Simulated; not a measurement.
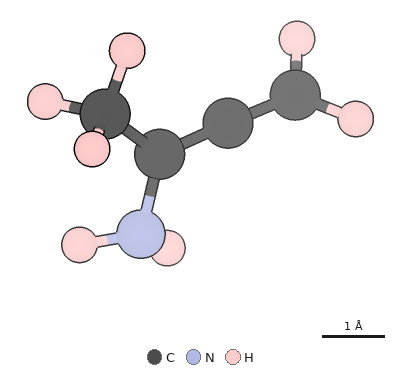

Starting structure of C4H7N (coarse preliminary run). A ball-and-stick model, seen at a tilt.

The start comes from a force field.

All numbers below come from RKS PBE-D4/def2-SVP.

Input
```yaml
crystal:
  periodic: [false, false, false]
  atoms:
    - {symbol: C, position_ang: [-0.232100, 1.873900, -1.174100]}
    - {symbol: C, position_ang: [-0.096600, 0.788900, -0.570300]}
    - {symbol: C, position_ang: [0.067500, -0.340300, 0.026300]}
    - {symbol: C, position_ang: [0.224000, -0.482200, 1.527200]}
    - {symbol: N, position_ang: [0.306800, -1.461000, -0.760400]}
    - {symbol: H, position_ang: [-1.233500, 2.446500, -1.125900]}
    - {symbol: H, position_ang: [0.543700, 2.366900, -1.764600]}
    - {symbol: H, position_ang: [-0.634000, -1.110800, 1.869300]}
    - {symbol: H, position_ang: [0.070200, 0.491400, 2.079800]}
    - {symbol: H, position_ang: [1.097000, -0.951900, 1.861300]}
    - {symbol: H, position_ang: [-0.090700, -1.360900, -1.659100]}
    - {symbol: H, position_ang: [0.054900, -2.315800, -0.275400]}
basis:
  gaussian: {orbitals: def2-SVP}
hamiltonian: {xc: pbe, dispersion: d4}
relax: {f_tol: 0.03, max_steps: 200}
```

Launched with:
```bash
dft run in.yaml --threads 4 --pin off --events-out ev --progress --plain --max-ram 10444MiB
```

Where does the relaxation end?

Over 8 accepted moves (10 points after the start) the energy falls by 15.4 kcal/mol. Largest force component: 4.9 eV/Å at the start, 0.017 eV/Å at the end. The line search rejected the trial steps at points 4, 7 of the run, counted from 0. H7 moves most after the best rigid fit: 0.33 Å. Largest moves by element: H 0.33 Å, N 0.14 Å, C 0.12 Å. Near-neighbour distances that change, for instance: C1–C2 1.249 → 1.319 Å, C4–H10 1.046 → 1.111 Å, C1–H6 1.155 → 1.107 Å, C2–C3 1.288 → 1.332 Å. Among the angles between lasting bonds that change: C3–C4–H10 116.4° → 110.2°, C2–C3–N5 117.8° → 123.8°, H11–N5–H12 114.9° → 110.0°.

Step by step:

| step | E − E(0), kcal/mol | largest force component, eV/Å | note |
| --- | --- | --- | --- |
| 0 | 0.00 | 4.8736 |  |
| 1 | -13.15 | 1.3245 |  |
| 2 | -14.85 | 0.4726 |  |
| 3 | -14.87 | 0.4675 |  |
| 4 | -14.65 | 0.5261 | rejected |
| 5 | -15.33 | 0.1308 |  |
| 6 | -15.36 | 0.1485 |  |
| 7 | -15.28 | 0.1446 | rejected |
| 8 | -15.40 | 0.1911 |  |
| 9 | -15.43 | 0.0852 |  |
| 10 | -15.43 | 0.0171 |  |

Final geometry:

```xyz
12

C    -0.2771    1.9796   -1.1677
C    -0.1390    0.8085   -0.5778
C     0.0805   -0.3633    0.0161
C     0.2151   -0.4772    1.5162
N     0.2841   -1.5715   -0.6842
H    -1.2703    2.4349   -1.3483
H     0.5935    2.5718   -1.5123
H    -0.5558   -1.1652    1.9291
H     0.0971    0.5049    2.0082
H     1.2082   -0.8982    1.7812
H     0.0356   -1.5110   -1.6755
H    -0.1947   -2.3687   -0.2508
```

The end point in the same view:

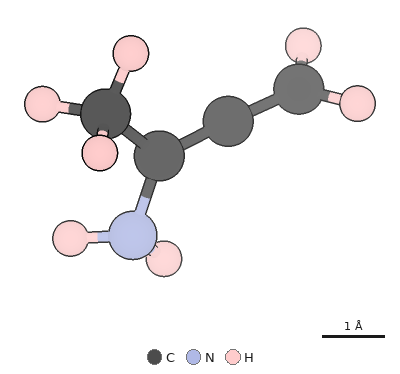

The run behind this (12 atoms in its input) took 9 s (wall time) on 4 threads of Intel Xeon Platinum 8581C. The host was shared with other jobs. The program was a development build.
